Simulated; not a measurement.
# Cr3N2: a trial structure relaxed

Aim: relax Cr3N2 from this start, anti-A-type sesquioxide type (P-3m1, No. 164), and see where it ends.

Method: DFT PBE, scalar-relativistic, plane waves, PAW.

1 further run of the same task is left out (it didn't finish).

## (1) The starting structure

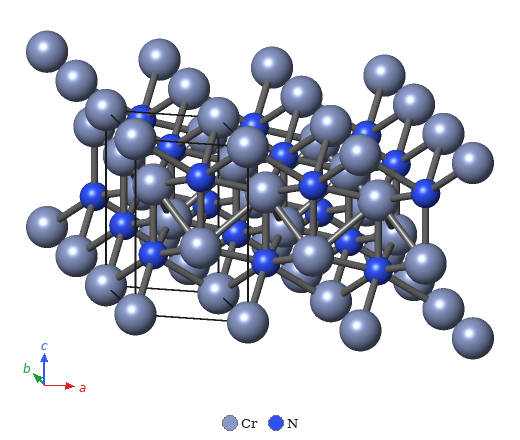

Start, viewed slightly off an axis; chromium light blue, nitrogen blue. 3×3×1 cells are drawn. Atoms on the faces are drawn again on the opposite ones.

Structure file:

```
CELL_PARAMETERS angstrom
3.21617 0.00000 0.00000
-1.60808 2.78528 0.00000
0.00000 0.00000 5.00383
ATOMIC_POSITIONS crystal
Cr 0.00000 0.00000 0.00000
Cr 0.33333 0.66667 0.64500
Cr 0.66667 0.33333 0.35500
N 0.33333 0.66667 0.24500
N 0.66667 0.33333 0.75500
```

## (2) A first look at the start

input.yaml

```yaml
crystal:
  lattice:
    - [3.2161659574, 0.0, 0.0]
    - [-1.6080829787, 2.7852814219, 0.0]
    - [0.0, 0.0, 5.0038318068]
  atoms:
    - { symbol: Cr, position: [0.0, 0.0, 0.0], spin: 3.0 }
    - { symbol: Cr, position: [0.3333333333, 0.6666666667, 0.645], spin: 3.0 }
    - { symbol: Cr, position: [0.6666666667, 0.3333333333, 0.355], spin: 3.0 }
    - { symbol: "N", position: [0.3333333333, 0.6666666667, 0.245] }
    - { symbol: "N", position: [0.6666666667, 0.3333333333, 0.755] }
basis:
  ecutwfc: 420
kpoints:
  mp_grid: { grid: [6, 6, 4] }
hamiltonian:
  xc: pbe
scf:
  occupations: { method: gaussian, width: 0.1 }
  lower_state_search: "off"
output:
  forces: true
  stress: true
  eigenvalues: true
  populations: true
magnetization:
  spin_polarized: true
```

Launch:

```sh
dft run input.yaml --threads 1 --pin off --max-ram 2560MiB --backend cpu --events-out ev --progress --plain --runs-dir out
```

What it wrote (excerpt; [...] marks lines left out):

```text
Warning: RAYON_NUM_THREADS=1 ignored (pool sized by the plan → 1); use --threads N
[...]
Pseudopotentials: kind: paw
Pseudopotential: Cr, paw, valence charge 14, recommended cutoff 420 eV (normal), Cr.paw
Pseudopotential: N, paw, valence charge 5, recommended cutoff 420 eV (normal), N.paw
Functional definition: PBE
[...]
Crystal: 5 atoms, lattice volume = 44.824 Å³
Basis set: ecut = 420 eV, 881 PW (Γ), exchange–correlation on 48×48×72 points (8 copies of the dense FFT grid, shifted against one another)
Bands: 37, of which v1, the nominal top of the filled ones, is band 26 counted from 1 (25 counted from 0)
Symmetry: 12 space group operations
Space group: P-3m1 (ITA 164), of the structure as read, at distance tolerance 3.6e-5 Å
[...]
  atom   1  Cr     0.00000000    -0.00000000     0.00000000
  atom   2  Cr    -0.00000000    -0.00000000     0.54722151
  atom   3  Cr     0.00000000     0.00000000    -0.54722151
  atom   4  N     -0.00000000    -0.00000000    -0.09509205
  atom   5  N     -0.00000000     0.00000000     0.09509205
[...]
--- Stress (GPa, compression-positive) ---
        8.348769       0.000000       0.000000
        0.000000       8.348769      -0.000000
        0.000000       0.000000      23.750257
  P = ⅓ Tr σ = 13.4826 GPa (134.826 kbar)
--- Band table (eV; the first three rows and the last of 48) ---
[...]
--- Löwdin populations: 5 sites ---
  site symbol       q [e]    m [muB]
     0     Cr     13.4115     2.3025
     1     Cr     13.5184    -0.3661
     2     Cr     13.5184    -0.3661
     3      N      5.6604    -0.0136
     4      N      5.6604    -0.0136
  spilling = 0.004438 (of n_electrons = 52.000000)
```

Run time: 4.2 s. Hardware: 1 thread of Intel Xeon 6975P-C (Granite Rapids), shared host; peak memory 0.38 GiB.

Site by site:

| atom | moment in the atom's sphere (μB) | Löwdin electrons |
| --- | --- | --- |
| Cr1 | 2.01 | 13.41 |
| Cr2 | -0.28 | 13.52 |
| Cr3 | -0.28 | 13.52 |
| N4 | -0.01 | 5.66 |
| N5 | -0.01 | 5.66 |

The Löwdin counts miss 0.23 of the 52 electrons, which the atomic orbitals do not span, so they are no charges.

The probe gives pressure 13.5 GPa, largest force 0.55 eV/Å, gap on this mesh none (metal). Stress or forces are large, so a loose relaxation on a coarse mesh comes first.

## (3) A loose first relaxation

Edit input.yaml of step 2 so:

```diff
@@ -6,5 +6,5 @@
   atoms:
-    - { symbol: Cr, position: [0.0, 0.0, 0.0], spin: 3.0 }
-    - { symbol: Cr, position: [0.3333333333, 0.6666666667, 0.645], spin: 3.0 }
-    - { symbol: Cr, position: [0.6666666667, 0.3333333333, 0.355], spin: 3.0 }
+    - { symbol: Cr, position: [0.0, 0.0, 0.0], spin: 2.21 }
+    - { symbol: Cr, position: [0.3333333333, 0.6666666667, 0.645], spin: -0.31 }
+    - { symbol: Cr, position: [0.6666666667, 0.3333333333, 0.355], spin: -0.31 }
     - { symbol: "N", position: [0.3333333333, 0.6666666667, 0.245] }
@@ -27 +27,6 @@
   spin_polarized: true
+relax:
+  adjacent_minimum: "off"
+  f_tol: 0.04
+  max_steps: 70
+  cell: { stress_tol: 0.4 }
```

Launch:

```sh
dft run input.yaml --threads 1 --pin off --max-ram 2560MiB --backend cpu --events-out ev --progress --plain --runs-dir out
```

What it wrote:

```text
Warning: RAYON_NUM_THREADS=1 ignored (pool sized by the plan → 1); use --threads N
Engine: dft, x86_64-unknown-linux-gnu
Pseudopotentials: kind: paw
Pseudopotential: Cr, paw, valence charge 14, recommended cutoff 420 eV (normal), Cr.paw
Pseudopotential: N, paw, valence charge 5, recommended cutoff 420 eV (normal), N.paw
Functional definition: PBE
  parameter kappa = 0.804
  parameter beta = 0.06672455060314922
  exchange = pbe_x(kappa = kappa, mu = beta*pi^2/3)
  correlation = pbe_c(beta = beta)
Crystal: 5 atoms, lattice volume = 44.824 Å³
Basis set: ecut = 420 eV, 881 PW (Γ), exchange–correlation on 48×48×72 points (8 copies of the dense FFT grid, shifted against one another)
Bands: 33, of which v1, the nominal top of the filled ones, is band 26 counted from 1 (25 counted from 0)
Symmetry: 12 space group operations
Space group: P-3m1 (ITA 164), of the structure as read, at distance tolerance 3.6e-5 Å
Magnetic group: BNS 164.85 (UNI 1315), of the structure as read, at distance tolerance 3.6e-5 Å
k-points: 24 of 144
Non-local potential: Cr, projectors of the file, l = 0: 3, l = 1: 2, l = 2: 3, l = 3: 1
Non-local potential: N, projectors of the file, l = 0: 2, l = 1: 2, l = 2: 1
PAW form: soft (Blöchl's): semilocal exchange-correlation on the pseudo side does not see the compensation charge
PAW one-centre angular grid: Cr, 590 points (default); XC on 64 Gauss nodes
PAW one-centre angular grid: N, 110 points (default); XC on 64 Gauss nodes
Initial density: superposition of atomic densities (chi_scale 0.1, normalization cell, long waves kept (reshape's long-wave potential 0.03 eV rms))
Starting moments: Σ|m| = 2.83 μB on 3 of 5 sites
Initial wavefunctions: pseudopotential atomic-orbital guess
Functional: x = pbe(κ = 0.804, μ = 0.2195149727645171), c = pbe(β = 0.06672455060314922)
SCF iter   1: F=—  HF=-10903.108402 eV  |F-HF|=—  |Δ(HF+E_count)|=         —  Δρ=1.11e-1 (↑1.11e-1 ↓5.48e-2)  dr2=1.28e1  dr2_m=7.80e-1  M=0.982 μB ∫|m|=2.028 μB  β_m=0.30  ethr=3.10e-3  ⟨swp⟩=4.6  Hψ=5101  notcnv=0
preconditioner: auto → Kerker (q_TF=auto, 2.797 Å⁻¹)  [metal: Δε(μ)=0.012 eV  Ē_g=8.128 eV  σ=0.100 eV  W_gap=0.07  n_scr=22 (ndim 8)  ℏωp=29.3 eV  f_vac=0.000  D(μ)=5.35/eV (n_scr^D=84)]
spin=Collinear: Kerker preconditioning applied to the charge; magnetization (m = ρ↑ − ρ↓) channel mixes plain (no charge-response kernel on spin).
SCF iter   2: F=—  HF=-10901.937038 eV  |F-HF|=—  |Δ(HF+E_count)|=    1.17e0  Δρ=6.56e-2 (↑5.95e-2 ↓6.56e-2)  dr2=7.16e0  dr2_m=6.93e-2  M=1.688 μB ∫|m|=2.525 μB  β_m=0.30  ethr=3.10e-3  ⟨swp⟩=2.6  Hψ=3273  notcnv=0  defer=61
SCF iter   3: F=—  HF=-10901.803729 eV  |F-HF|=—  |Δ(HF+E_count)|=   1.33e-1  Δρ=8.34e-2 (↑8.34e-2 ↓3.54e-2)  dr2=9.63e0  dr2_m=3.55e-1  M=1.018 μB ∫|m|=2.063 μB  β_m=0.30  ethr=3.10e-3  ⟨swp⟩=2.6  Hψ=3023  notcnv=0  defer=69
SCF iter   4: F=—  HF=-10901.422924 eV  |F-HF|=—  |Δ(HF+E_count)|=   3.81e-1  Δρ=1.67e-2 (↑1.62e-2 ↓1.67e-2)  dr2=2.07e-1  dr2_m=2.72e-2  M=1.502 μB ∫|m|=2.494 μB  β_m=0.30  ethr=3.10e-3  ⟨swp⟩=2.8  Hψ=2358  notcnv=0  defer=67
SCF iter   5: F=—  HF=-10901.395409 eV  |F-HF|=—  |Δ(HF+E_count)|=   2.75e-2  Δρ=8.94e-3 (↑6.99e-3 ↓8.94e-3)  dr2=5.33e-2  dr2_m=1.80e-2  M=1.509 μB ∫|m|=2.533 μB  β_m=0.30  ethr=3.98e-4  ⟨swp⟩=2.1  Hψ=2912  notcnv=0  defer=66
SCF iter   6: F=—  HF=-10901.407737 eV  |F-HF|=—  |Δ(HF+E_count)|=   1.23e-2  Δρ=8.21e-3 (↑8.21e-3 ↓6.53e-3)  dr2=4.81e-3  dr2_m=2.09e-2  M=1.555 μB ∫|m|=2.609 μB  β_m=0.30  ethr=1.03e-4  ⟨swp⟩=1.9  Hψ=1665  notcnv=0  defer=65
SCF iter   7: F=—  HF=-10901.417676 eV  |F-HF|=—  |Δ(HF+E_count)|=   9.94e-3  Δρ=7.40e-3 (↑4.52e-3 ↓7.40e-3)  dr2=9.83e-3  dr2_m=1.37e-2  M=1.559 μB ∫|m|=2.644 μB  β_m=1.00  ethr=9.26e-6  ⟨swp⟩=2.3  Hψ=2645  notcnv=0  defer=65
SCF iter   8: F=—  HF=-10901.428807 eV  |F-HF|=—  |Δ(HF+E_count)|=   1.11e-2  Δρ=4.32e-3 (↑4.32e-3 ↓3.20e-3)  dr2=8.93e-4  dr2_m=5.71e-3  M=1.592 μB ∫|m|=2.764 μB  β_m=1.00  ethr=9.26e-6  ⟨swp⟩=2.0  Hψ=2824  notcnv=0  defer=65
SCF iter   9: F=—  HF=-10901.432231 eV  |F-HF|=—  |Δ(HF+E_count)|=   3.42e-3  Δρ=1.89e-3 (↑1.23e-3 ↓1.89e-3)  dr2=4.21e-4  dr2_m=9.47e-4  M=1.589 μB ∫|m|=2.819 μB  β_m=1.00  ethr=1.72e-6  ⟨swp⟩=2.0  Hψ=2795  notcnv=0  defer=65
SCF iter  10: F=—  HF=-10901.436186 eV  |F-HF|=—  |Δ(HF+E_count)|=   3.96e-3  Δρ=1.99e-3 (↑1.99e-3 ↓9.14e-4)  dr2=7.67e-4  dr2_m=8.12e-4  M=1.591 μB ∫|m|=2.863 μB  β_m=0.30  ethr=8.10e-7  ⟨swp⟩=2.0  Hψ=2121  notcnv=0  defer=65
Mixer restart at iter 10: flushing history
spin-set hold released at iteration 10 (site moments contracting): the magnetisation degrees of freedom join the quasi-Newton model from the next iteration; the mixer history was flushed
SCF iter  11: F=—  HF=-10901.439488 eV  |F-HF|=—  |Δ(HF+E_count)|=   3.30e-3  Δρ=1.85e-3 (↑1.08e-3 ↓1.85e-3)  dr2=5.40e-4  dr2_m=8.44e-4  M=1.585 μB ∫|m|=2.880 μB  β_m=0.65  ethr=8.10e-7  ⟨swp⟩=2.0  Hψ=2034  notcnv=0  defer=65
SCF iter  12: F=—  HF=-10901.444271 eV  |F-HF|=—  |Δ(HF+E_count)|=   4.78e-3  Δρ=5.61e-3 (↑5.61e-3 ↓6.90e-4)  dr2=2.25e-2  dr2_m=2.83e-3  M=1.596 μB ∫|m|=2.942 μB  β_m=0.43  ethr=8.10e-7  ⟨swp⟩=2.0  Hψ=2743  notcnv=0  defer=65  recentre
SCF iter  13: F=—  HF=-10901.443633 eV  |F-HF|=—  |Δ(HF+E_count)|=   6.38e-4  Δρ=1.68e-3 (↑6.96e-4 ↓1.68e-3)  dr2=7.00e-4  dr2_m=5.69e-4  M=1.572 μB ∫|m|=2.950 μB  β_m=0.74  ethr=8.10e-7  ⟨swp⟩=2.1  Hψ=2801  notcnv=0  defer=65
SCF iter  14: F=—  HF=-10901.445105 eV  |F-HF|=—  |Δ(HF+E_count)|=   1.47e-3  Δρ=8.57e-4 (↑8.57e-4 ↓2.55e-4)  dr2=3.42e-4  dr2_m=9.23e-5  M=1.546 μB ∫|m|=3.055 μB  β_m=0.77  ethr=8.10e-7  ⟨swp⟩=2.1  Hψ=2786  notcnv=0  defer=65
SCF iter  15: F=—  HF=-10901.445084 eV  |F-HF|=—  |Δ(HF+E_count)|=   2.16e-5  Δρ=4.29e-4 (↑1.71e-4 ↓4.29e-4)  dr2=8.97e-5  dr2_m=2.58e-5  M=1.545 μB ∫|m|=3.055 μB  β_m=0.87  ethr=6.57e-7  ⟨swp⟩=2.1  Hψ=2172  notcnv=0  defer=65
SCF iter  16: F=—  HF=-10901.445181 eV  |F-HF|=—  |Δ(HF+E_count)|=   9.67e-5  Δρ=1.10e-4 (↑1.10e-4 ↓5.29e-5)  dr2=3.37e-6  dr2_m=2.27e-6  M=1.540 μB ∫|m|=3.063 μB  β_m=0.94  ethr=1.73e-7  ⟨swp⟩=2.2  Hψ=2110  notcnv=0  defer=66
SCF iter  17: F=—  HF=-10901.445181 eV  |F-HF|=—  |Δ(HF+E_count)|=   8.39e-7  Δρ=1.78e-5 (↑1.63e-5 ↓1.78e-5)  dr2=4.41e-7  dr2_m=4.05e-8  M=1.538 μB ∫|m|=3.065 μB  β_m=0.94  ethr=6.48e-9  ⟨swp⟩=2.2  Hψ=2312  notcnv=0  defer=66
iter 18 did not close the SCF: its close was put off until two iterations running show no level that it waits for move by more than its bar (scf_convergence_deferred on its scf_iter line)
SCF iter  18: F=-10901.445181 eV  HF=-10901.445181 eV  |F-HF|=9.37e-10  |Δ(HF+E_count)|=   2.52e-8  Δρ=6.47e-6 (↑6.47e-6 ↓4.75e-6)  dr2=8.08e-9  dr2_m=1.11e-8  M=1.538 μB ∫|m|=3.065 μB  β_m=0.97  ethr=1.92e-10  ⟨swp⟩=7.5  Hψ=6008  notcnv=0
iter 19 did not close the SCF: its close was put off until two iterations running show no level that it waits for move by more than its bar (scf_convergence_deferred on its scf_iter line)
SCF iter  19: F=-10901.445181 eV  HF=-10901.445181 eV  |F-HF|=2.53e-8  |Δ(HF+E_count)|=   1.10e-8  Δρ=4.30e-6 (↑4.30e-6 ↓2.62e-6)  dr2=2.54e-8  dr2_m=9.25e-10  M=1.538 μB ∫|m|=3.065 μB  β_m=0.97  ethr=1.55e-11  ⟨swp⟩=1.5  Hψ=4570  notcnv=0
SCF iter  20: F=-10901.445181 eV  HF=-10901.445181 eV  |F-HF|=5.37e-8  |Δ(HF+E_count)|=   1.73e-9  Δρ=5.61e-6 (↑5.61e-6 ↓3.88e-6)  dr2=5.43e-8  dr2_m=8.21e-10  M=1.538 μB ∫|m|=3.065 μB  ethr=1.55e-11  ⟨swp⟩=1.0  Hψ=4267  notcnv=0
SCF 1 converged in 20 iterations: F = -10901.445181 eV  dr2 = 5.43e-8
relax step   1: F+E_penalty+E_count = -10901.44518138 eV  Δ(F+E_penalty+E_count) = +0.000e0 eV  max|allowed force component| = 5.472e-1 eV/Å  Δτ_max = 0.0000 Å  P = +13.483 GPa  Ω = 44.824 Å³  (20 SCF iters, dr2 threshold 1.00e-7 eV, accepted)
[... from here on, the SCF cycles and remarks between the steps are left out ...]
relax step   2: F+E_penalty+E_count = -10901.58657894 eV  Δ(F+E_penalty+E_count) = -1.414e-1 eV  max|allowed force component| = 6.673e-1 eV/Å  Δτ_max = 0.0224 Å  P = +5.944 GPa  Ω = 46.244 Å³  energy of the carried Pulay correction = -4.277e-3 eV  (13 SCF iters, dr2 threshold 5.00e-7 eV, accepted)
relax step   3: F+E_penalty+E_count = -10901.68134085 eV  Δ(F+E_penalty+E_count) = -9.476e-2 eV  max|allowed force component| = 6.727e-1 eV/Å  Δτ_max = 0.0301 Å  P = +0.954 GPa  Ω = 47.506 Å³  energy of the carried Pulay correction = -7.969e-3 eV  (14 SCF iters, dr2 threshold 5.00e-7 eV, accepted)
relax step   4: F+E_penalty+E_count = -10901.74215668 eV  Δ(F+E_penalty+E_count) = -6.082e-2 eV  max|allowed force component| = 6.749e-2 eV/Å  Δτ_max = 0.0564 Å  P = +1.485 GPa  Ω = 47.692 Å³  energy of the carried Pulay correction = -8.506e-3 eV  (15 SCF iters, dr2 threshold 5.00e-7 eV, accepted)
relax step   5: F+E_penalty+E_count = -10901.73840664 eV  Δ(F+E_penalty+E_count) = +3.750e-3 eV  max|allowed force component| = 3.410e-1 eV/Å  Δτ_max = 0.0567 Å  P = +4.195 GPa  Ω = 48.154 Å³  energy of the carried Pulay correction = -9.826e-3 eV  (15 SCF iters, dr2 threshold 5.00e-7 eV, rejected (line search))
relax step   6: F+E_penalty+E_count = -10901.76251600 eV  Δ(F+E_penalty+E_count) = -2.036e-2 eV  max|allowed force component| = 4.359e-2 eV/Å  Δτ_max = 0.0190 Å  P = -0.277 GPa  Ω = 48.327 Å³  energy of the carried Pulay correction = -1.032e-2 eV  (16 SCF iters, accepted)
relax step   7: F+E_penalty+E_count = -10901.76600431 eV  Δ(F+E_penalty+E_count) = -3.488e-3 eV  max|allowed force component| = 1.650e-2 eV/Å  Δτ_max = 0.0069 Å  P = -0.036 GPa  Ω = 48.460 Å³  energy of the carried Pulay correction = -1.069e-2 eV  (10 SCF iters, dr2 threshold 5.00e-7 eV, accepted)
relax step   8: F+E_penalty+E_count = -10901.81110300 eV  Δ(F+E_penalty+E_count) = -4.510e-2 eV  max|allowed force component| = 2.166e-2 eV/Å  Δτ_max = 0.0000 Å  P = +1.263 GPa  Ω = 48.460 Å³  stress off target by 2.79e0 GPa  SCF on the basis re-selected at this cell (its energy is not comparable with the rows above)  (9 SCF iters)
relax step   9: F+E_penalty+E_count = -10901.81550671 eV  Δ(F+E_penalty+E_count) = -4.404e-3 eV  max|allowed force component| = 1.067e-2 eV/Å  Δτ_max = 0.0039 Å  P = -0.093 GPa  Ω = 48.925 Å³  energy of the carried Pulay correction = -1.115e-3 eV  (10 SCF iters, dr2 threshold 5.00e-7 eV, accepted)
relax step  10: F+E_penalty+E_count = -10901.81682851 eV  Δ(F+E_penalty+E_count) = -1.322e-3 eV  max|allowed force component| = 1.136e-2 eV/Å  Δτ_max = 0.0000 Å  P = -0.094 GPa  Ω = 48.925 Å³  stress off target by 1.99e-1 GPa  SCF on the basis re-selected at this cell (its energy is not comparable with the rows above)  (6 SCF iters)
basis re-selected at this cell: Δ(F+E_penalty+E_count) = -1.322e-3 eV, ΔP = -0.000 GPa vs the last step (what re-selecting the basis moved, of the pressure what is left beyond the Pulay correction that the steps carried, after the strain that the cell walked since its last selection, with what the two solves' SCF thresholds leave and, on support functions, any second-order correction that the steps lacked; it is no measure of the basis error at this ecutwfc). This SCF's stress stands 1.99e-1 GPa from its target on what of the cell is left free (relax.cell.stress_tol is 4.00e-1 GPa) and its largest allowed force component is 1.14e-2 eV/Å (relax.f_tol is 4.00e-2 eV/Å): within both
SCF converged after 6 iterations
Magnetization: 2.1018 μB (27.0509 up, 24.9491 down)
Absolute magnetization: 3.1847 μB (∫|ρ↑−ρ↓|, with the PAW one-centre terms)
Spin contamination: 0.5419 ħ² per cell (⟨S²⟩ above its minimum at these occupations)
Per-site moments (μB) at R_I (Å): [(2.338275694121867, 0.9776287250994175), (-0.17526123129599083, 0.7704528403947818), (-0.1752612312959908, 0.7704528403947819), (-0.01957250099325457, 0.7704528403947819), (-0.01957250099325436, 0.7704528403947818)]
Free energy (F): -10901.816829 eV
Harris-Foulkes:  -10901.816829 eV  (|F-HF|=8.13e-10)
Internal energy: -10901.796599 eV  (E = F + TS)
E sigma→0 (E₀):  -10901.806714 eV
Entropy (-TS):   -0.020230 eV (-4.046 meV/atom)
Fermi energy:    17.314532 eV
--- Per-component energies (eV) ---
  E_band       = -462.879151
  E_kinetic    = 1296.058955
  E_local      = -4293.958985  (includes V_loc(G=0)·N_el)
  E_nonlocal   = 335.241134
  E_hartree    = 1826.183279
  E_xc         = -539.069642
  E_vxc        = -687.321078  (∫ρ·V_xc dr)
  E_paw        = -3845.212510  (= ΣΔE_a)
  E_vpaw       = -765.267117  (= ΣTr[D̂ρ^β])
  E_aug_tail   = 0.001116  (compensation charges beyond the density's cutoff)
  E_ewald      = -5681.039947
  E_smearing   = -0.020230  (= −TS)
  E_closure    = -0.000000  (closes the sum)
  Σ components = -10901.816829   (vs F -10901.816829, Δ=0.00e0)
--- Forces (eV/Å), atoms counted from 1 ---
  atom   1  Cr    -0.00000000    -0.00000000     0.00000000
  atom   2  Cr     0.00000000     0.00000000     0.00424617
  atom   3  Cr    -0.00000000    -0.00000000    -0.00424617
  atom   4  N     -0.00000000     0.00000000     0.01136343
  atom   5  N      0.00000000    -0.00000000    -0.01136343
  max |Σ_I F_I| component: 2.78e-17 eV/Å
--- Stress (GPa, compression-positive) ---
       -0.198727      -0.000000       0.000000
       -0.000000      -0.198727      -0.000000
        0.000000      -0.000000       0.116131
  P = ⅓ Tr σ = -0.0938 GPa (-0.938 kbar)
--- Band table (eV; the first three rows and the last of 48) ---
  k-point 0 ↑: bands = ["-55.3567", "-54.5633", "-54.4725", "-26.8872", "-26.6437", "-26.6437", "-26.0717", "-26.0717", "-25.9460", "-25.9460", "-25.8900", "-25.5619", "0.0659", "0.9835", "9.5677", "10.9475", "10.9475", "10.9672", "10.9672", "11.9898", "14.9655", "14.9655", "15.0697", "16.6243", "16.6243", "16.7680", "17.4010", "17.4010", "18.0028", "18.0028", "19.1580", "20.1875", "21.1165"]
[... 3 lines left out ...]
--- Relaxed structure (8 steps of the walk, 7 accepted, 2 SCFs on fresh bases) ---
  F+E_penalty+E_count = -10901.81682851 eV   max|allowed force component| = 1.136e-2 eV/Å   (the final SCF, on the basis selected at the relaxed cell)
  cell:  # Å, volume = 48.9252 Å³
    - [3.14982657082112, 3.487430165930229e-34, 4.8375620228146496e-17]
    - [-1.57491328541056, 2.7278298278463144, -2.4187810114073248e-17]
    - [7.52646071058945e-17, -5.878031089715502e-34, 5.694143927283642]
  atoms:
    - { symbol: Cr, position: [2.4024375045138005e-35, -2.2242185675532348e-34, 2.7734321103589296e-19] }
    - { symbol: Cr, position: [0.3333333333333333, 0.6666666666666666, 0.6582935997831973] }
    - { symbol: Cr, position: [0.6666666666666666, 0.3333333333333333, 0.34170640021680293] }
    - { symbol: N, position: [0.3333333333333333, 0.6666666666666666, 0.2669066570534546] }
    - { symbol: N, position: [0.6666666666666666, 0.3333333333333333, 0.7330933429465455] }
--- Löwdin populations: 5 sites ---
  site symbol       q [e]    m [muB]
     0     Cr     13.4363     2.6545
     1     Cr     13.5264    -0.2365
     2     Cr     13.5264    -0.2365
     3      N      5.6359    -0.0342
     4      N      5.6359    -0.0342
  spilling = 0.004598 (of n_electrons = 52.000000)
```

It took 30 s on 1 thread of Intel Xeon 6975P-C (Granite Rapids), shared host; peak memory 0.41 GiB.

Step by step:

```
step  energy from step 1 (eV/cell)  largest force component (eV/Å)  pressure (GPa)  volume (Å³)
   1                        0.0000                          0.5472           13.48        44.82
   2                       -0.1414                          0.6673            5.94        46.24
   3                       -0.2362                          0.6727            0.95        47.51
   4                       -0.2970                          0.0675            1.48        47.69
   5                       -0.2932                          0.3410            4.19        48.15
   6                       -0.3173                          0.0436           -0.28        48.33
   7                       -0.3208                          0.0165           -0.04        48.46
   8                       -0.3659                          0.0217            1.26        48.46
   9                       -0.3703                          0.0107           -0.09        48.93
  10                       -0.3716                          0.0114           -0.09        48.93
```

Step 1 is the start. Steps 8, 10 each repeat the geometry before them on a plane-wave basis chosen anew, so the energy can jump there without any move. Step 5 was tried and not accepted.

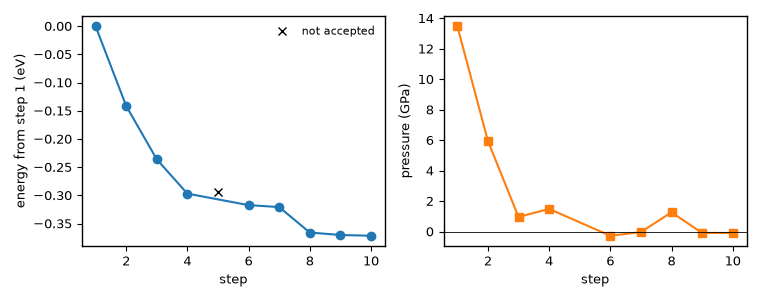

Energy and pressure along the relaxation.

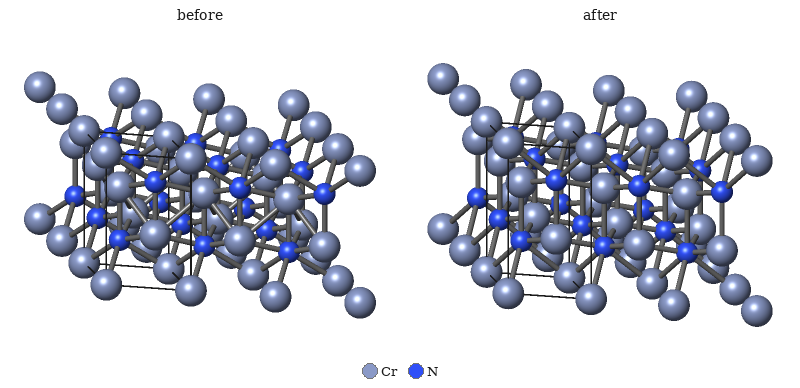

Before and after, at one scale.

|  | before | after | change |
| --- | --- | --- | --- |
| a (Å) | 3.216 | 3.150 | -2.1 % |
| b (Å) | 3.216 | 3.150 | -2.1 % |
| c (Å) | 5.004 | 5.694 | +13.8 % |
| volume (Å³/atom) | 8.96 | 9.79 | +9.1 % |
| shortest distance (Å) | 1.937 | 1.868 | -3.6 % |
| space group (0.01 Å) | P-3m1 | P-3m1 | same |

Forces and stress were held to the start's 12 operations: a distortion of lower symmetry was not tested.

Site by site:

| atom | moment in the atom's sphere (μB) | Löwdin electrons |
| --- | --- | --- |
| Cr1 | 2.34 | 13.44 |
| Cr2 | -0.18 | 13.53 |
| Cr3 | -0.18 | 13.53 |
| N4 | -0.02 | 5.64 |
| N5 | -0.02 | 5.64 |

The Löwdin counts miss 0.24 of the 52 electrons, which the atomic orbitals do not span, so they are no charges.

(Continued in part 2 of 4.)
